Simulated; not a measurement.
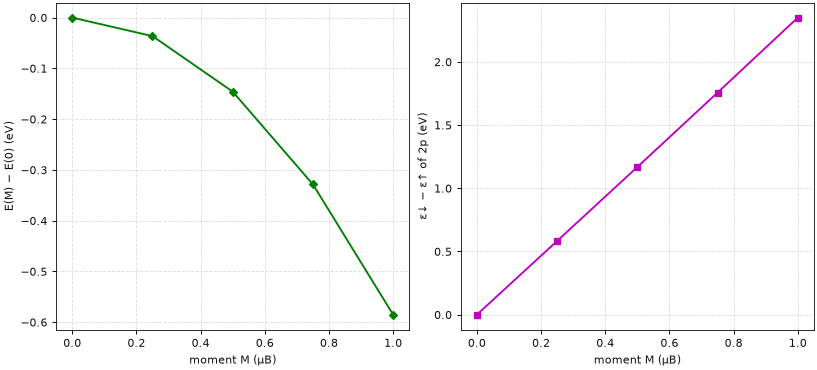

For N²⁺ in [He] 2s2 2p1, the spin moment of the 2p shell is fixed at a series of values. Theory: scalar-relativistic Kohn-Sham, PBE, spin-polarised, spherical densities, finite nucleus (computed with the in-house radial solver). The plot shows the energy and the exchange splitting.

> What is the spin-polarisation energy, and which exchange integral follows?

The energy falls with the moment, to −0.585 eV at M = 1 μB, the largest moment run; with one electron or hole in the shell the exact energy would hardly depend on M, so most of the fall is the functional's fractional-spin error. A fit E = −I M²/4 gives an exchange integral I of about 2.3 eV, and the exchange splitting grows nearly in proportion to M, to 2.35 eV (2.3 eV per μB).

Run times: 5 timed runs behind this took 0.09 to 0.12 s of wall time each (median 0.12 s), on one thread (processor not recorded).
